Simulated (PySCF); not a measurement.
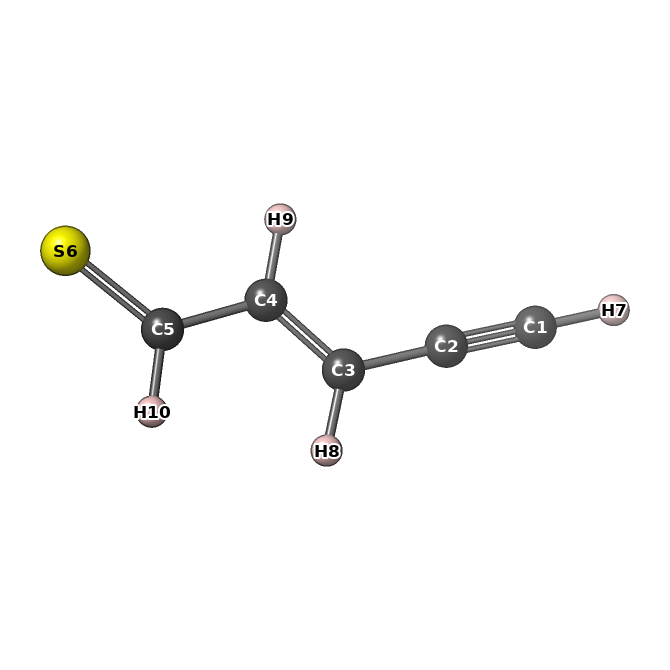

Distant atoms are faded towards the background colour. Computed geometry: PBE0-D3(BJ)/def2-SVP optimisation. No frequency run is at hand to confirm it as a minimum.

Question: Which atoms or bonds are stereogenic?

Answer: Double bonds: C3=C4.

Question: Assign CIP descriptors.

Answer: C3=C4: E.

Time and hardware: the PBE0-D3(BJ)/def2-SVP geometry optimisation behind this (10 atoms in its input) took 19 s of wall time on one thread (processor not recorded).
